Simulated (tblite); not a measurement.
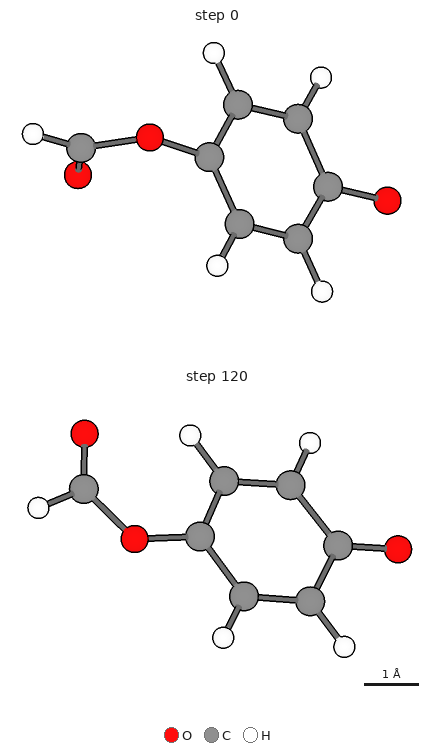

The structure of C7H5O3 (multiplicity 2) before (top) and after (bottom) a relaxation, at one scale.

The picture is a ball-and-stick view, seen at a tilt.

Theory: tblite, GFN2-xTB geometry optimisation, gas phase. 

### Describe what moved and what it gained.

Over 120 geometry steps the energy falls by 125.2 kJ/mol. An O atom moves most after the best rigid fit: 2.02 Å. Largest moves by element: O 2.02 Å, H 0.74 Å, C 0.48 Å. Near-neighbour distances that change, for instance: C–O 1.393 → 1.234 Å, C–O 1.278 → 1.193 Å, C–O 1.412 → 1.334 Å, C–C 1.391 → 1.455 Å. Bond angles that change, for instance: O–C–H 122.5° → 107.0°, O–C–O 116.9° → 128.6°, O–C–C 116.4° → 125.5°. Among other motions, torsion angles change about C–O by about 90°. Cost: 0.62 s on 1 thread of Arm Neoverse V2, with other jobs on the host.
